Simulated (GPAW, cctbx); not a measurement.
# Convergence of structure factors with the k-point mesh: BaS

BaS, cubic, space group Fm3̄m (No. 225), a = 6.444 Å. Three structure factors of the conventional cell, by PBE in GPAW, with meshes from 2 × 2 × 2 to 5 × 5 × 5 at a cutoff of 450 eV. The geometry is the one relaxed with PBE.

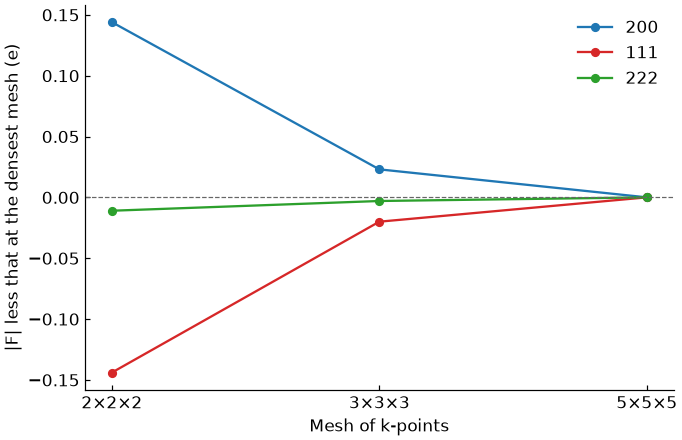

At 2 × 2 × 2 the worst of the three is off by 0.144 e from the last run. From 3 × 3 × 3 on, all three stay within 0.05 e of it. Bonding changes these structure factors by 1.44, 0.89 and 0.60 e.

Unless a measurement is named, the values are calculated.

What the underlying runs cost (BaS), on shared hosts:

| program | run | level | atoms | k-mesh | cutoff | hardware | runs | wall time |
| --- | --- | --- | --- | --- | --- | --- | --- | --- |
| GPAW | SCF and density | PBE | 2 | 5×5×5 | 450 eV | 4 MPI ranks of Arm Neoverse V1 | 1 | 5.1 s |
| cctbx | structure factors | – | – | – | – | 1 thread of Arm Neoverse V1 | 2 | 0.31 s each |
| GPAW | SCF and density | PBE | 2 | 3×3×3 | 450 eV | 4 MPI ranks of Arm Neoverse V1 | 1 | 4.6 s |
| GPAW | SCF and density | PBE | 2 | 2×2×2 | 450 eV | 4 MPI ranks of Arm Neoverse V1 | 1 | 4.5 s |

Each time is that of one step. Some steps read the files of earlier runs, which need not all be listed here.
